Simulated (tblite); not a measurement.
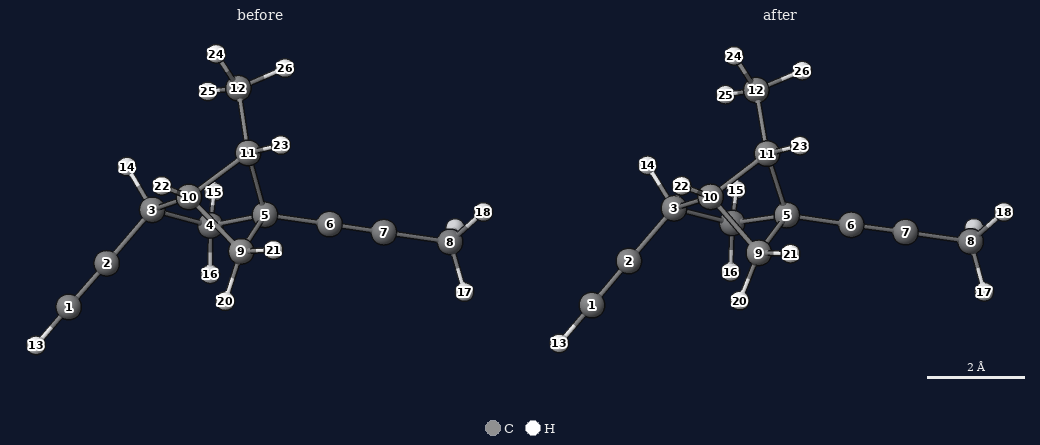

The structure of C12H14 before (left) and after (right) a relaxation, at one scale.

The picture is a ball-and-stick view, seen from a free direction.

The calculation used GFN2-xTB geometry optimisation, gas phase in tblite 0.8.0. 

Question: Describe what moved and what it gained.

Answer: The atom that moves furthest after the best rigid fit is an H atom (0.16 Å). By element the largest moves are H 0.16 Å, C 0.08 Å. Among the contacts that change: C–C 1.577 → 1.540 Å, C–H 1.117 → 1.093 Å, C–C 1.463 → 1.446 Å, C–C 1.208 → 1.197 Å. Bond angles that change, for instance: C–C–C 107.9° → 103.0°, C–C–C 106.8° → 102.9°, C–C–H 118.1° → 121.9°. The energy falls by 0.275 eV in 35 geometry steps. The run took 0.23 s on 2 threads of AMD EPYC 9R45 96-Core Processor (shared host).
